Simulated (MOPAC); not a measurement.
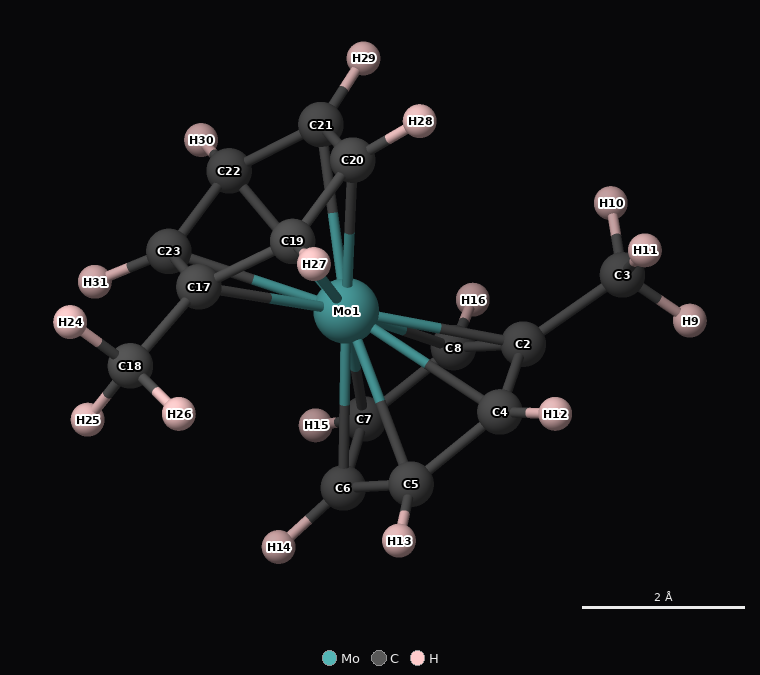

Fig. 1: The input geometry (ball-and-stick view, seen at a tilt; atoms are numbered from 1 in the order of the input). Sticks mark near contacts. Bond lengths as drawn: C–C 1.41 to 1.49 Å, C–H 1.08 to 1.09 Å and C–Mo 2.31 to 2.34 Å.

Property calculation of C14H16Mo (charge +1) (part 1 of 2)

The run: property calculation of C14H16Mo, charge +1, multiplicity 2. Method and program: PM6-DH+, unrestricted, dispersion DH+, in an applied electric field, COSMO solvent water (MOPAC 23.2.5).

The geometry comes from this level: GFN2-xTB.

Input file (run.mop)
```
PM6-DH+ UHF EPS=78.4 DOUBLET FIELD=(0,0,1.0) 1SCF HYPERFINE CHARGE=1 MULLIK MULLIK THREADS=1 AUX(PRECISION=6)
[Mo(C6H5Me)2]+, PM6-DH+
C[c]12->[Mo+]3456789%10%11(<-[cH]([cH]->3[cH]->41)[cH]->5[cH]->62)<-[cH]1[cH]->7[cH]->8[c]->9(C)[cH]->%10[cH]->%111
Mo    0.000000  0    0.000000  0    0.000000  0   0   0   0
C     2.341764  1    0.000000  0    0.000000  0   1   0   0
C     1.494291  1  131.904120  1    0.000000  0   2   1   0
C     1.417290  1  120.789420  1  -91.325810  1   2   3   1
C     1.414428  1  120.944280  1 -174.707860  1   4   2   3
C     1.410292  1  119.990340  1   -1.224120  1   5   4   2
C     1.412221  1  119.703250  1   -0.320230  1   6   5   4
C     1.413429  1  120.027310  1    0.851260  1   7   6   5
H     1.091338  1  109.391780  1  -88.185030  1   3   2   8
H     1.087736  1  107.856510  1 -121.145790  1   3   9   2
H     1.087806  1  109.092590  1  116.899400  1   3  10   9
H     1.084980  1  119.536760  1 -175.355420  1   4   5   6
H     1.084346  1  120.063560  1 -175.859440  1   5   6   7
H     1.084132  1  120.107050  1    0.269590  1   6   5  13
H     1.084190  1  119.963000  1   -0.345190  1   7   6  14
H     1.084975  1  119.564760  1    0.033730  1   8   7  15
C     2.341479  1  127.309980  1  -49.831270  1   1   4  12
C     1.494303  1  131.826360  1  -50.669860  1  17   1   4
C     1.417537  1  120.749230  1  -91.235350  1  17  18   1
C     1.414263  1  120.927260  1 -174.766210  1  19  17  18
C     1.410183  1  120.016230  1   -1.307840  1  20  19  17
C     1.412361  1  119.691030  1   -0.245690  1  21  20  19
C     1.413364  1  120.019180  1    0.868650  1  22  21  20
H     1.091335  1  109.410020  1  -89.246540  1  18  17  23
H     1.087729  1  107.876370  1 -121.160350  1  18  24  17
H     1.087829  1  109.097220  1  116.891850  1  18  25  24
H     1.084908  1  119.559630  1 -175.386310  1  19  20  21
H     1.084280  1  120.027050  1 -175.840820  1  20  21  22
H     1.084261  1  120.114500  1    0.245420  1  21  20  28
H     1.084225  1  119.975200  1   -0.329020  1  22  21  29
H     1.084977  1  119.564510  1    0.068660  1  23  22  30
```

Run on 1 thread of Arm Neoverse N1, 16 GiB of memory available, shared host.

Launch command:
```bash
mopac run.mop
```

Log
```
MOPAC v23.2.5
PM6-DH+ CALCULATION RESULTS

 *  PM6-DH+    - CORRECT DISPERSION AND HYDROGEN BOND TERMS USING PM6-DH+
 *  DOUBLET    - SPIN STATE DEFINED AS A DOUBLET
 *  FIELD      - AN EXTERNAL ELECTRIC FIELD IS TO BE USED
 *  UHF        - UNRESTRICTED HARTREE-FOCK CALCULATION
 *
 *
 *
 *                 CHARGE ON SYSTEM = +1
 *
 *
 *
 *  EPS=78.4   - USE COSMO IMPLICIT SOLVATION MODEL
 *  1SCF       - DO 1 SCF AND THEN STOP
 *  THREADS=1  - MULTI-THREADING NOT USED
 *  AUX        - OUTPUT AUXILIARY INFORMATION
 *  MULLIK     - THE MULLIKEN ANALYSIS TO BE PERFORMED
 *  HYPERFINE  - HYPERFINE COUPLING CONSTANTS TO BE PRINTED
PM6-DH+ UHF EPS=78.4 DOUBLET FIELD=(0,0,1.0) 1SCF HYPERFINE CHARGE=1 MULLIK MULLIK THREADS=1 AUX(PRECISION=6)
 [Mo(C6H5Me)2]+, PM6-DH+
 C[c]12->[Mo+]3456789%10%11(<-[cH]([cH]->3[cH]->41)[cH]->5[cH]->62)<-[cH]1[cH]->7[cH]->8[c]->9(C)[cH]->%10[cH]->%111
  ATOM    CHEMICAL      BOND LENGTH      BOND ANGLE     TWIST ANGLE
 NUMBER    SYMBOL       (ANGSTROMS)      (DEGREES)       (DEGREES)
   (I)                     NA:I           NB:NA:I       NC:NB:NA:I       NA    NB    NC
     1      Mo          0.00000000       0.0000000       0.0000000        0     0     0
     2       C          2.34176400  *    0.0000000       0.0000000        1     0     0
     3       C          1.49429100  *  131.9041200  *    0.0000000        2     1     0
     4       C          1.41729000  *  120.7894200  *  -91.3258100  *     2     3     1
     5       C          1.41442800  *  120.9442800  * -174.7078600  *     4     2     3
     6       C          1.41029200  *  119.9903400  *   -1.2241200  *     5     4     2
     7       C          1.41222100  *  119.7032500  *   -0.3202300  *     6     5     4
     8       C          1.41342900  *  120.0273100  *    0.8512600  *     7     6     5
     9       H          1.09133800  *  109.3917800  *  -88.1850300  *     3     2     8
    10       H          1.08773600  *  107.8565100  * -121.1457900  *     3     9     2
    11       H          1.08780600  *  109.0925900  *  116.8994000  *     3    10     9
    12       H          1.08498000  *  119.5367600  * -175.3554200  *     4     5     6
    13       H          1.08434600  *  120.0635600  * -175.8594400  *     5     6     7
    14       H          1.08413200  *  120.1070500  *    0.2695900  *     6     5    13
    15       H          1.08419000  *  119.9630000  *   -0.3451900  *     7     6    14
    16       H          1.08497500  *  119.5647600  *    0.0337300  *     8     7    15
    17       C          2.34147900  *  127.3099800  *  -49.8312700  *     1     4    12
    18       C          1.49430300  *  131.8263600  *  -50.6698600  *    17     1     4
    19       C          1.41753700  *  120.7492300  *  -91.2353500  *    17    18     1
    20       C          1.41426300  *  120.9272600  * -174.7662100  *    19    17    18
    21       C          1.41018300  *  120.0162300  *   -1.3078400  *    20    19    17
    22       C          1.41236100  *  119.6910300  *   -0.2456900  *    21    20    19
    23       C          1.41336400  *  120.0191800  *    0.8686500  *    22    21    20
    24       H          1.09133500  *  109.4100200  *  -89.2465400  *    18    17    23
    25       H          1.08772900  *  107.8763700  * -121.1603500  *    18    24    17
    26       H          1.08782900  *  109.0972200  *  116.8918500  *    18    25    24
    27       H          1.08490800  *  119.5596300  * -175.3863100  *    19    20    21
    28       H          1.08428000  *  120.0270500  * -175.8408200  *    20    21    22
    29       H          1.08426100  *  120.1145000  *    0.2454200  *    21    20    28
    30       H          1.08422500  *  119.9752000  *   -0.3290200  *    22    21    29
    31       H          1.08497700  *  119.5645100  *    0.0686600  *    23    22    30

          CARTESIAN COORDINATES

    NO.       ATOM           X           Y           Z

     1        Mo          0.0000      0.0000      0.0000
     2         C          2.3418      0.0000      0.0000
     3         C          3.3398      1.1121      0.0000
     4         C          1.8782     -0.5588      1.2172
     5         C          1.0198     -1.6830      1.2211
     6         C          0.5927     -2.2480      0.0016
     7         C          1.0204     -1.6822     -1.2196
     8         C          1.8871     -0.5657     -1.2167
     9         H          4.3480      0.6943      0.0008
    10         H          3.2372      1.7341     -0.8865
    11         H          3.2362      1.7352      0.8857
    12         H          2.2630     -0.1764      2.1568
    13         H          0.7503     -2.1519      2.1609
    14         H         -0.0094     -3.1496      0.0013
    15         H          0.7510     -2.1530     -2.1583
    16         H          2.2764     -0.1876     -2.1563
    17         C         -2.1982      0.1819      0.7857
    18         C         -3.0486     -0.7462      1.5910
    19         C         -1.3964      1.1641      1.4195
    20         C         -0.6756      2.1148      0.6601
    21         C         -0.7264      2.0773     -0.7487
    22         C         -1.4951      1.0842     -1.3948
    23         C         -2.2237      0.1451     -0.6301
    24         H         -4.0206     -0.2835      1.7707
    25         H         -3.2170     -1.6832      1.0649
    26         H         -2.5961     -0.9570      2.5575
    27         H         -1.4132      1.2448      2.5013
    28         H         -0.1428      2.9142      1.1627
    29         H         -0.2298      2.8450     -1.3316
    30         H         -1.5933      1.0923     -2.4746
    31         H         -2.8761     -0.5625     -1.1312

 "Third-Generation Hydrogen-Bonding Corrections for Semiempirical QM Methods and Force Fields"

           Empirical Formula: C14 H16 Mo  =    31 atoms

      MOLECULAR POINT GROUP   :   C2

 DOUBLET STATE CALCULATION

          UHF CALCULATION, NO. OF ALPHA ELECTRONS =   39
                           NO. OF BETA  ELECTRONS =   38

          THE ELECTRIC FIELD IS   0.00000   0.00000   1.00000 VOLTS/ANGSTROM

          *********************************************
          *                                           *
          *                 WARNING                   *
          *                                           *
          *********************************************

          Dispersion parameters missing for Molybdenum

          *********************************************
          *                                           *
          *              END OF WARNING               *
          *                                           *
          *********************************************

 -------------------------------------------------------------------------------
 PM6-DH+ UHF EPS=78.4 DOUBLET FIELD=(0,0,1.0) 1SCF HYPERFINE CHARGE=1 MULLIK MULLIK THREADS=1 AUX(PRECISION=6)
 [Mo(C6H5Me)2]+, PM6-DH+
 C[c]12->[Mo+]3456789%10%11(<-[cH]([cH]->3[cH]->41)[cH]->5[cH]->62)<-[cH]1[cH]->7[cH]->8[c]->9(C)[cH]->%10[cH]->%111

     1SCF WAS SPECIFIED, SO BFGS WAS NOT USED
     SCF FIELD WAS ACHIEVED

                              PM6-DH+ CALCULATION

          FINAL HEAT OF FORMATION =        139.63648 KCAL/MOL =     584.23903 KJ/MOL
          VAN DER WAALS AREA      =        232.42 SQUARE ANGSTROMS

          DIELECTRIC ENERGY       =         -2.65272 EV
          COSMO AREA              =        232.42 SQUARE ANGSTROMS
          COSMO VOLUME            =        272.36 CUBIC ANGSTROMS

          IONIZATION POTENTIAL    =          8.364204 EV
          ALPHA SOMO LUMO (EV)    =         -8.364 -0.815
          BETA  SOMO LUMO (EV)    =         -8.387 -1.133
          NO. OF ALPHA ELECTRONS  =         39
          NO. OF BETA  ELECTRONS  =         38
          MOLECULAR WEIGHT        =        280.2204         POINT GROUP:  C2

          MOLECULAR DIMENSIONS (Angstroms)

            Atom       Atom       Distance
            H    24    H     9     8.60936
            H    29    H    13     6.16574
            H    28    H    15     5.54033

          SCF CALCULATIONS        =          2

          WALL-CLOCK TIME         =      0.172 SECONDS
          COMPUTATION TIME        =      0.170 SECONDS
```
